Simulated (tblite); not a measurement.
**Run report: C$_{7}$H$_{14}$FNSi, geometry relaxation**

The run: geometry relaxation of C$_{7}$H$_{14}$FNSi. Method and program: GFN2-xTB geometry optimisation, gas phase (tblite 0.8.0).

It belongs to a series of runs on one base structure; here: CH2 inserted into a C-F bond.

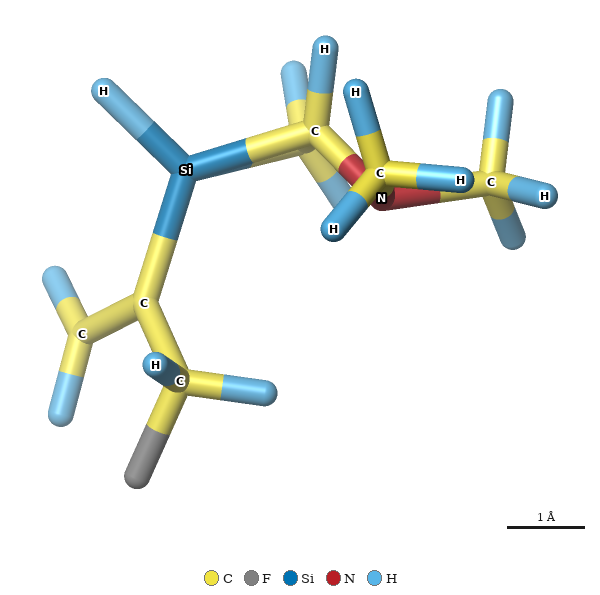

**Figure 1.** The structure as given in the input (stick view, seen at a tilt). Bond lengths as drawn: C–C 1.34 to 1.50 Å, C–F 1.39 Å, C–H 1.07 to 1.13 Å, C–N 1.44 to 1.48 Å, C–Si 1.81 to 1.87 Å and H–Si 1.48 Å.

The input:
```
{"job": {"kind": "relax", "xc": "GFN2-xTB", "basis": "xTB"}, "charge": 0, "multiplicity": 1}
C      3.397700     0.658700     0.043900
C      2.195500     0.201800    -0.337700
C      2.075800    -1.248500    -0.573600
F      3.300800    -1.863800    -0.363400
Si     0.777700     1.307100    -0.517900
C     -0.180300     1.563100     1.071300
C     -0.929000     0.875100    -0.028900
N     -1.347900    -0.495900     0.107800
C     -2.063700    -0.947100    -1.097200
C     -2.339500    -0.633500     1.196000
H      3.520400     1.713600     0.234300
H      4.198800    -0.045100     0.149300
H      1.785500    -1.489700    -1.611400
H      1.363000    -1.755700     0.111100
H      0.934600     2.456100    -1.439700
H     -0.322100     2.635800     1.300100
H      0.054800     0.889700     1.936300
H     -1.755800     1.505800    -0.452800
H     -2.504900    -0.098700    -1.665500
H     -1.430400    -1.600900    -1.728500
H     -2.923400    -1.582400    -0.746200
H     -1.841800    -0.893500     2.143500
H     -2.896700     0.318100     1.291400
H     -3.080900    -1.450500     0.985300
```

The first line tells a small driver script what to run in tblite; the rest is the geometry in Å.

Command:
```bash
OMP_NUM_THREADS=1 python <driver script> task.json out
```

What the program printed:
```
step      E/eV     max force
  0    -853.81116    2.619
  1    -854.06042    1.336
  2    -854.15072    0.895
  3    -854.23098    0.696
  4    -854.31094    0.580
  5    -854.39214    0.749
  6    -854.43936    0.518
  7    -854.46558    0.356
  8    -854.48376    0.323
  9    -854.49985    0.370
 10    -854.51292    0.294
 11    -854.52081    0.170
 12    -854.52526    0.128
 13    -854.52910    0.152
 14    -854.53354    0.152
 15    -854.53824    0.167
 16    -854.54291    0.140
 17    -854.54756    0.155
 18    -854.55250    0.160
 19    -854.55771    0.146
 20    -854.56283    0.170
 21    -854.56781    0.173
 22    -854.57312    0.170
 23    -854.57941    0.201
 24    -854.58698    0.248
 25    -854.59506    0.214
 26    -854.60288    0.194
 27    -854.61143    0.209
 28    -854.62271    0.303
 29    -854.63664    0.319
 30    -854.65033    0.281
 31    -854.64515    0.664
 32    -854.66700    0.277
 33    -854.67289    0.227
 34    -854.68998    0.188
 35    -854.69517    0.161
 36    -854.70564    0.162
 37    -854.71247    0.195
 38    -854.72008    0.176
 39    -854.72466    0.181
 40    -854.72838    0.135
 41    -854.73107    0.098
 42    -854.73300    0.070
 43    -854.73413    0.064
 44    -854.73536    0.059
 45    -854.73629    0.074
 46    -854.73744    0.074
 47    -854.73885    0.068
 48    -854.74047    0.085
 49    -854.74208    0.098
 50    -854.74374    0.094
 51    -854.74565    0.080
 52    -854.74793    0.089
 53    -854.75031    0.093
 54    -854.75235    0.094
 55    -854.75401    0.086
 56    -854.75529    0.076
 57    -854.75694    0.085
 58    -854.75871    0.070
 59    -854.76006    0.082
 60    -854.76162    0.095
 61    -854.76352    0.079
 62    -854.76512    0.066
 63    -854.76615    0.062
 64    -854.76679    0.053
 65    -854.76734    0.040
 66    -854.76782    0.035
 67    -854.76819    0.039
 68    -854.76851    0.042
 69    -854.76883    0.041
 70    -854.76921    0.048
 71    -854.76964    0.049
 72    -854.77013    0.064
 73    -854.77066    0.071
 74    -854.77120    0.056
 75    -854.77168    0.047
 76    -854.77208    0.038
 77    -854.77247    0.038
 78    -854.77293    0.048
 79    -854.77346    0.054
 80    -854.77402    0.048
 81    -854.77448    0.038
 82    -854.77482    0.042
 83    -854.77513    0.046
 84    -854.77551    0.048
 85    -854.77601    0.055
 86    -854.77653    0.061
 87    -854.77691    0.040
 88    -854.77712    0.032
 89    -854.77728    0.029
 90    -854.77747    0.038
 91    -854.77767    0.037
 92    -854.77785    0.030
 93    -854.77800    0.025
 94    -854.77816    0.033
 95    -854.77841    0.050
 96    -854.77876    0.058
 97    -854.77920    0.054
 98    -854.77968    0.056
 99    -854.78020    0.060
100    -854.78080    0.065
101    -854.78139    0.057
102    -854.78188    0.042
103    -854.78229    0.045
104    -854.78270    0.060
105    -854.78330    0.068
106    -854.78427    0.084
107    -854.78544    0.070
108    -854.78685    0.095
109    -854.78891    0.115
110    -854.79182    0.142
111    -854.79053    0.365
112    -854.79577    0.109
113    -854.79694    0.083
114    -854.79873    0.091
115    -854.79958    0.078
116    -854.80253    0.078
117    -854.80397    0.069
118    -854.80525    0.063
119    -854.80622    0.080
120    -854.80545    0.204
121    -854.80761    0.058
122    -854.80803    0.046
123    -854.80873    0.065
124    -854.80899    0.035
125    -854.80935    0.046
126    -854.80978    0.054
127    -854.81013    0.053
128    -854.81059    0.049
129    -854.81102    0.046
130    -854.81151    0.053
131    -854.81213    0.052
132    -854.81285    0.059
133    -854.81348    0.066
134    -854.81394    0.058
135    -854.81431    0.046
136    -854.81467    0.037
137    -854.81506    0.038
138    -854.81543    0.036
139    -854.81575    0.039
140    -854.81617    0.044
141    -854.81697    0.053
142    -854.81802    0.063
143    -854.81904    0.061
144    -854.81986    0.065
145    -854.82028    0.078
146    -854.82107    0.078
147    -854.82174    0.054
148    -854.82286    0.045
149    -854.82352    0.047
150    -854.82475    0.092
151    -854.82629    0.085
152    -854.82706    0.187
153    -854.83025    0.133
154    -854.83231    0.126
155    -854.83464    0.131
156    -854.83621    0.099
157    -854.83778    0.190
158    -854.84006    0.126
159    -854.84167    0.098
160    -854.84334    0.137
161    -854.84513    0.069
162    -854.84665    0.111
163    -854.84784    0.088
164    -854.84901    0.112
165    -854.85055    0.081
166    -854.85136    0.068
167    -854.85216    0.063
168    -854.85297    0.064
169    -854.85344    0.077
170    -854.85380    0.061
171    -854.85405    0.039
172    -854.85436    0.040
173    -854.85463    0.039
174    -854.85506    0.038
175    -854.85542    0.045
176    -854.85577    0.051
177    -854.85615    0.047
178    -854.85661    0.048
179    -854.85713    0.051
180    -854.85766    0.045
181    -854.85813    0.049
182    -854.85857    0.038
183    -854.85902    0.038
184    -854.85949    0.036
185    -854.85990    0.036
186    -854.86029    0.038
187    -854.86062    0.036
188    -854.86090    0.029
189    -854.86113    0.045
190    -854.86131    0.028
191    -854.86147    0.043
192    -854.86159    0.022
193    -854.86169    0.016
194    -854.86173    0.017
195    -854.86178    0.016
196    -854.86182    0.011
197    -854.86186    0.011
198    -854.86189    0.010
```

Trajectory as extended XYZ (Å, eV, eV/Å), 4 of the 199 frames kept, from step=0 to step=198:
```
24
Properties=species:S:1:pos:R:3:forces:R:3 step=0 energy=-853.81116
C     3.3977    0.6587    0.0439   -0.9570   0.1820  -0.2470
C     2.1955    0.2018   -0.3377    1.9280  -0.4590   0.3680
C     2.0758   -1.2485   -0.5736   -0.1010  -1.1230  -0.0480
F     3.3008   -1.8638   -0.3634   -0.3720  -0.3240  -0.1650
Si    0.7777    1.3071   -0.5179    0.4260   1.4320  -1.0760
C    -0.1803    1.5631    1.0713    1.0810   0.1360   1.5840
C    -0.9290    0.8751   -0.0289   -2.5010  -0.0170  -0.7760
N    -1.3479   -0.4959    0.1078   -1.3790  -0.5890   0.0910
C    -2.0637   -0.9471   -1.0972   -0.3230  -0.5760  -0.0480
C    -2.3395   -0.6335    1.1960   -0.0830  -0.0430   0.5040
H     3.5204    1.7136    0.2343    0.3000  -0.2080   0.0110
H     4.1988   -0.0451    0.1493    0.3740   0.3420   0.1380
H     1.7855   -1.4897   -1.6114    0.0550   0.1150   0.2050
H     1.3630   -1.7557    0.1111    0.1990   0.3410  -0.2330
H     0.9346    2.4561   -1.4397   -0.0100  -0.2910   0.2800
H    -0.3221    2.6358    1.3001   -0.6230  -1.0690   0.1710
H     0.0548    0.8897    1.9363   -0.2510   1.0230  -0.7150
H    -1.7558    1.5058   -0.4528    0.4280  -0.2290   0.1800
H    -2.5049   -0.0987   -1.6655    0.4060  -0.4770   0.0640
H    -1.4304   -1.6009   -1.7285   -0.1600   0.6800   0.1630
H    -2.9234   -1.5824   -0.7462    0.8250   0.4560  -0.8550
H    -1.8418   -0.8935    2.1435   -0.1090   0.3320  -0.2730
H    -2.8967    0.3181    1.2914    0.0650  -0.3770   0.2600
H    -3.0809   -1.4505    0.9853    0.7830   0.7410   0.4180
24
Properties=species:S:1:pos:R:3:forces:R:3 step=66 energy=-854.76782
C     3.4559    0.5008   -0.1737   -0.0070   0.0120  -0.0130
C     2.1928    0.1406   -0.3636   -0.0030   0.0180   0.0130
C     1.8066   -1.2956   -0.5418   -0.0060   0.0140   0.0110
F     2.8525   -2.1560   -0.3013   -0.0260  -0.0100   0.0060
Si    0.8159    1.4213   -0.3836   -0.0010  -0.0040  -0.0040
C    -0.2065    1.6108    1.1878    0.0150   0.0040  -0.0030
C    -0.9844    0.9836    0.0211    0.0140  -0.0040  -0.0150
N    -1.3662   -0.3945    0.1694    0.0120   0.0110  -0.0080
C    -1.7626   -0.9727   -1.0979    0.0150   0.0050   0.0210
C    -2.4085   -0.5712    1.1642    0.0190  -0.0010  -0.0210
H     3.7296    1.5338   -0.0476    0.0190   0.0100  -0.0010
H     4.2592   -0.2178   -0.1315   -0.0170  -0.0070  -0.0240
H     1.4840   -1.4827   -1.5736   -0.0040   0.0060   0.0060
H     0.9954   -1.5676    0.1407   -0.0080  -0.0090   0.0160
H     1.0593    2.5901   -1.2178    0.0090   0.0100   0.0160
H    -0.5515    2.5789    1.5224   -0.0260  -0.0130  -0.0090
H    -0.0074    0.9484    2.0186   -0.0050  -0.0180  -0.0080
H    -1.7755    1.6285   -0.3795   -0.0020  -0.0190   0.0000
H    -2.7111   -0.5589   -1.4756    0.0160   0.0200  -0.0010
H    -0.9851   -0.7820   -1.8359    0.0080   0.0050  -0.0070
H    -1.8803   -2.0487   -0.9768   -0.0160  -0.0310   0.0030
H    -2.0939   -0.1149    2.0994    0.0070  -0.0050   0.0180
H    -3.3632   -0.1170    0.8574   -0.0110   0.0110  -0.0050
H    -2.5667   -1.6372    1.3266   -0.0030  -0.0030   0.0080
24
Properties=species:S:1:pos:R:3:forces:R:3 step=132 energy=-854.81285
C     3.3620    0.4047   -0.7799   -0.0180  -0.0120  -0.0170
C     2.1293    0.1510   -0.3543    0.0470   0.0160   0.0310
C     1.7321   -1.2322    0.0734    0.0130  -0.0060  -0.0040
F     2.8164   -1.9984    0.4390    0.0060   0.0160  -0.0220
Si    0.8339    1.4994   -0.2236    0.0100  -0.0010   0.0070
C    -0.2446    1.5234    1.3241   -0.0080  -0.0110   0.0050
C    -0.9745    1.0149    0.0768   -0.0070   0.0220  -0.0040
N    -1.3128   -0.3802    0.0495    0.0080  -0.0040  -0.0120
C    -1.6405   -0.8116   -1.2927    0.0010  -0.0210   0.0080
C    -2.3699   -0.7076    0.9872   -0.0110  -0.0010  -0.0010
H     3.6585    1.3898   -1.0964    0.0010   0.0020   0.0120
H     4.1200   -0.3622   -0.8234   -0.0230   0.0160   0.0010
H     1.2446   -1.7607   -0.7534   -0.0290  -0.0020  -0.0120
H     1.0510   -1.2161    0.9269    0.0010   0.0270   0.0250
H     1.1238    2.7629   -0.8859    0.0100  -0.0300   0.0040
H    -0.6088    2.4576    1.7280    0.0020  -0.0090  -0.0190
H    -0.0849    0.7930    2.1040    0.0250  -0.0240  -0.0060
H    -1.7742    1.6764   -0.2731   -0.0090   0.0190  -0.0200
H    -2.5495   -0.3280   -1.6858    0.0050  -0.0160   0.0200
H    -0.8113   -0.5670   -1.9581   -0.0160  -0.0190   0.0370
H    -1.7928   -1.8917   -1.2903   -0.0020   0.0330  -0.0260
H    -2.0665   -0.3967    1.9846   -0.0220  -0.0110   0.0110
H    -3.3238   -0.2155    0.7440   -0.0070   0.0280  -0.0250
H    -2.5293   -1.7855    0.9870    0.0240  -0.0100   0.0070
24
Properties=species:S:1:pos:R:3:forces:R:3 step=198 energy=-854.86189
C     3.1649    0.2860   -1.1079    0.0000   0.0040  -0.0020
C     2.1141    0.1605   -0.3062   -0.0060  -0.0050   0.0010
C     1.8510   -1.1011    0.4595    0.0000   0.0030  -0.0070
F     2.6861   -2.1287    0.0871   -0.0020  -0.0070   0.0050
Si    0.8512    1.5238   -0.0811   -0.0040   0.0030  -0.0090
C    -0.2868    1.4491    1.4202   -0.0020  -0.0040  -0.0010
C    -0.9646    1.0109    0.1163    0.0020   0.0040  -0.0070
N    -1.3005   -0.3824    0.0157    0.0030   0.0040  -0.0050
C    -1.4786   -0.7853   -1.3642    0.0010  -0.0030   0.0010
C    -2.4630   -0.7153    0.8174    0.0040  -0.0030  -0.0020
H     3.3513    1.1935   -1.6562   -0.0030  -0.0040   0.0030
H     3.8735   -0.5147   -1.2471    0.0010   0.0040   0.0020
H     0.8219   -1.4414    0.3007    0.0000  -0.0010   0.0010
H     2.0154   -0.9403    1.5318    0.0040   0.0020   0.0040
H     1.1583    2.8090   -0.6872    0.0010   0.0060   0.0040
H    -0.6737    2.3536    1.8668    0.0050  -0.0010   0.0020
H    -0.1492    0.6660    2.1521    0.0000  -0.0040  -0.0020
H    -1.7520    1.6876   -0.2338    0.0030   0.0070   0.0000
H    -2.3163   -0.2641   -1.8535    0.0010  -0.0020   0.0040
H    -0.5654   -0.5661   -1.9172   -0.0020  -0.0030   0.0010
H    -1.6683   -1.8578   -1.4027    0.0030   0.0020  -0.0010
H    -2.2934   -0.3922    1.8424   -0.0040   0.0000   0.0020
H    -3.3816   -0.2352    0.4456    0.0010   0.0030   0.0050
H    -2.6061   -1.7957    0.8089   -0.0050  -0.0060   0.0000
```

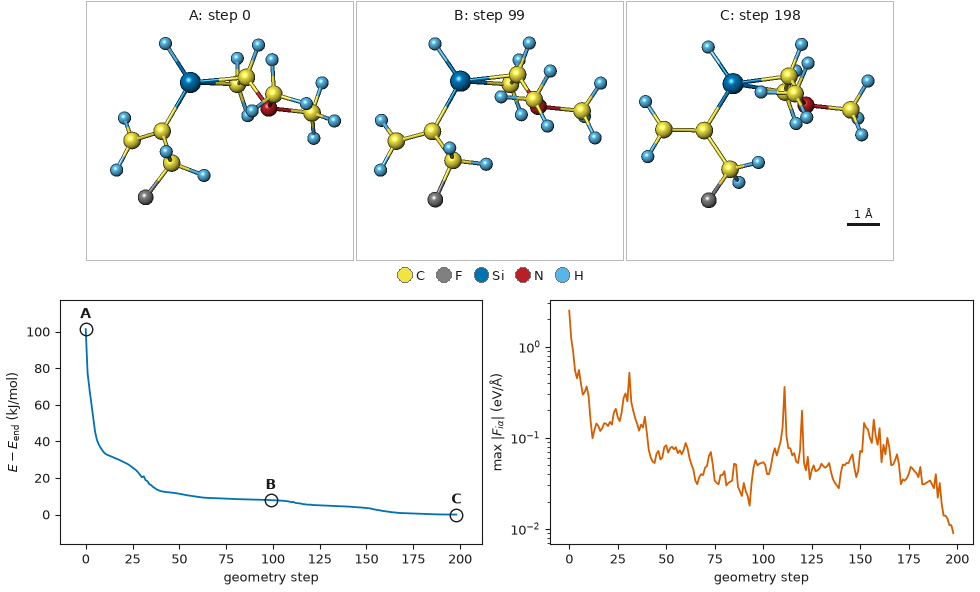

**Figure 2.** Frames of the relaxation (ball-and-stick view, seen at a tilt) above the curves, on which the letters mark them (steps are counted from 0).

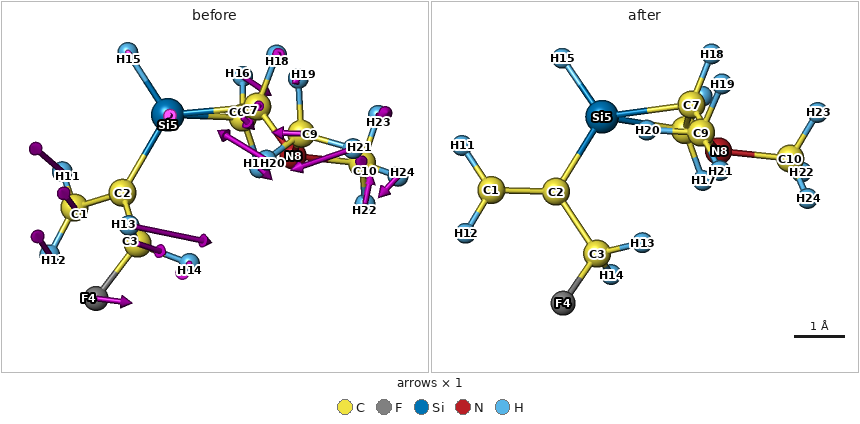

**Figure 3.** Before (left) and after (right) the relaxation, at one scale (ball-and-stick view, seen at a tilt). The pink arrows give the displacements, at true length. After 198 geometry steps the energy has fallen by 101.4 kJ/mol. The largest force component goes from 2.5 to 0.009 eV/Å. The atom that moves furthest after the best rigid fit is H13 (2.09 Å). By element the largest moves are H 2.09 Å, C 1.34 Å, F 0.75 Å, Si 0.49 Å, N 0.14 Å. Among the contacts that change: Si5–C7 1.827 → 1.897 Å, C2–Si5 1.807 → 1.872 Å, C6–H17 1.121 → 1.081 Å, C6–C7 1.498 → 1.533 Å. Among the angles that change: Si5–C6–H16 111.9° → 120.8°, C9–N8–C10 104.3° → 111.3°, C2–Si5–C7 124.2° → 117.5°. (Atoms are counted from 1 in the order of the input.)

Key numbers:

```tsv
quantity	value
outcome	converged
total energy	−854.8619 eV
hardware	1 CPU thread, shared host
wall time	4.1 s
peak memory	0.18 GiB
```

Hardware used: one thread of AMD EPYC 7R43. The machine was shared with other jobs.
